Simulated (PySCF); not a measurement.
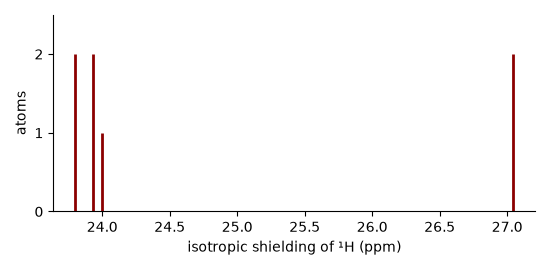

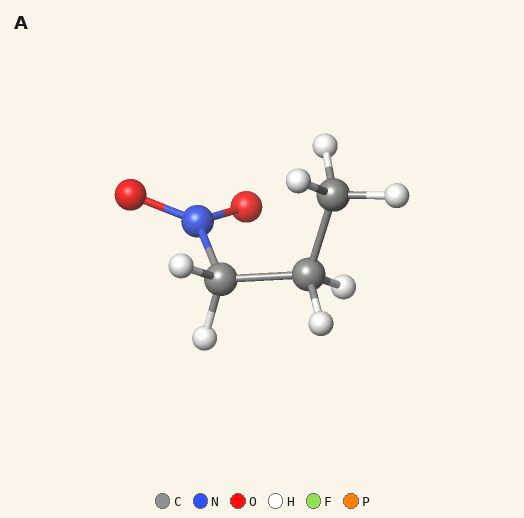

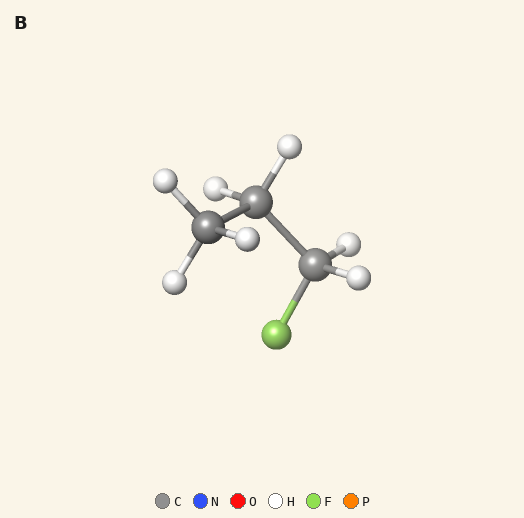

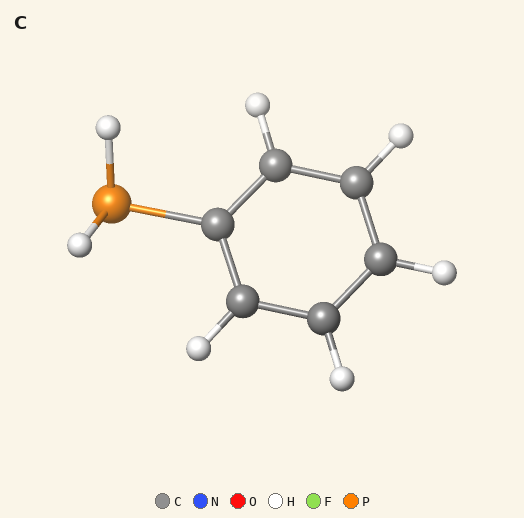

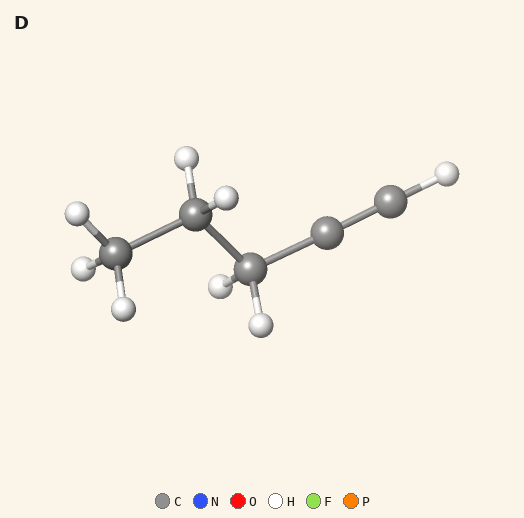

The sticks are computed shieldings of one of the molecules, for one fixed geometry (PBE0-D3(BJ)/def2-SVP) without averaging over rotations. Low shielding means a high chemical shift. Method: GIAO PBE0/IGLO-III NMR shielding, non-relativistic, gas phase (PySCF 2.14.0).

Question: Which molecule gives this pattern?

Answer: C, `Pc1ccccc1`. Its 7 H atoms give lines at 23.80 (2 atoms), 23.93 (2 atoms), 24.00, 27.05 (2 atoms) ppm.

Time and hardware: 4 timed runs behind this (PBE0/IGLO-III NMR shielding; inputs of 11 to 14 atoms) needed 8.6 to 48 s of wall time each, on one thread of various AMD EPYC and Arm Neoverse processors. The hosts were shared, so the times are rough.
